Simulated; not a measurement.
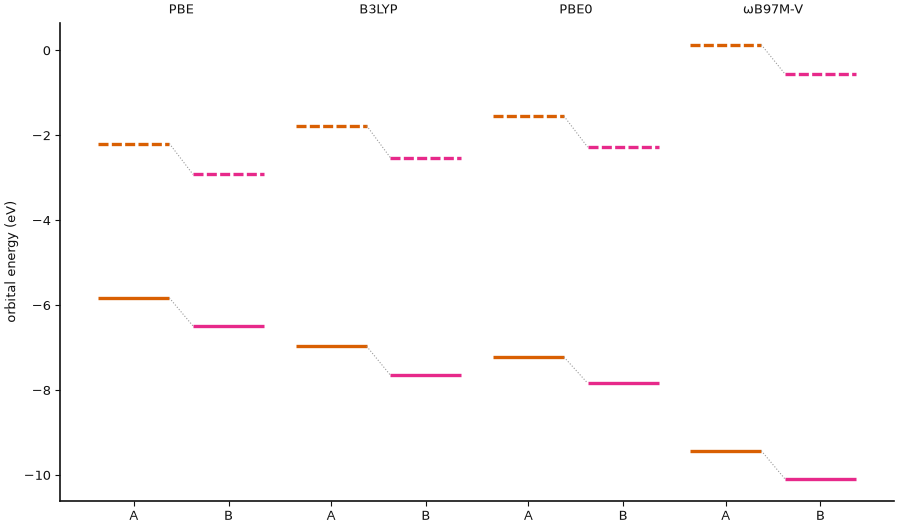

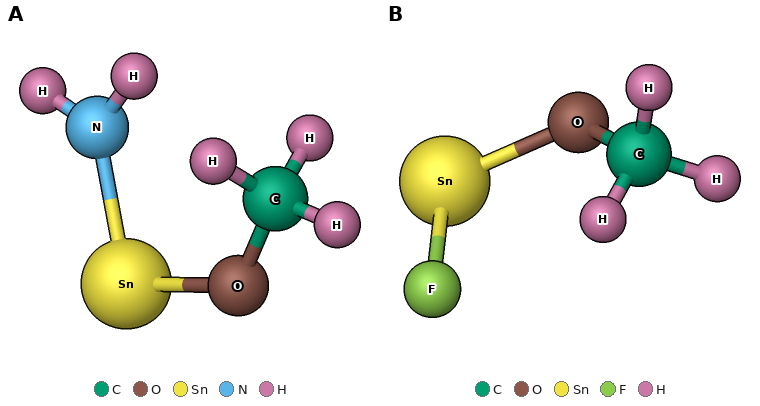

One change: A, CH₅NOSn (SMILES C[O][Sn][NH2]), becomes B, CH₃FOSn (SMILES C[O][Sn][F]). NH₂ on Sn is replaced by F. HOMO (solid) and LUMO (dashed) computed in def2-TZVPP at PBE0-D4/def2-TZVP geometries, both minima by their frequencies, gas phase. Empty levels above zero depend strongly on the basis.

Q: What does the change do to HOMO and LUMO?

A: PBE: the HOMO falls by 0.66 eV, the LUMO falls by 0.73 eV, and the separation goes from 3.63 to 3.57 eV. B3LYP: the HOMO falls by 0.68 eV, the LUMO falls by 0.75 eV, and the separation goes from 5.19 to 5.12 eV. PBE0: the HOMO falls by 0.61 eV, the LUMO falls by 0.73 eV, and the separation goes from 5.67 to 5.56 eV. ωB97M-V: the HOMO falls by 0.66 eV, the LUMO falls by 0.69 eV, and the separation goes from 9.56 to 9.54 eV.

Q: Do the functionals agree on the effect?

A: They agree on the direction for both levels; the HOMO shift lies between −0.68 and −0.61 eV and the LUMO shift between −0.75 and −0.69 eV, while the separations themselves differ by up to 6.0 eV between functionals.

Known limits of this run: core potentials past krypton; spin-orbit coupling is left out, and with Sn it can shift these values; one conformer of each flexible molecule.
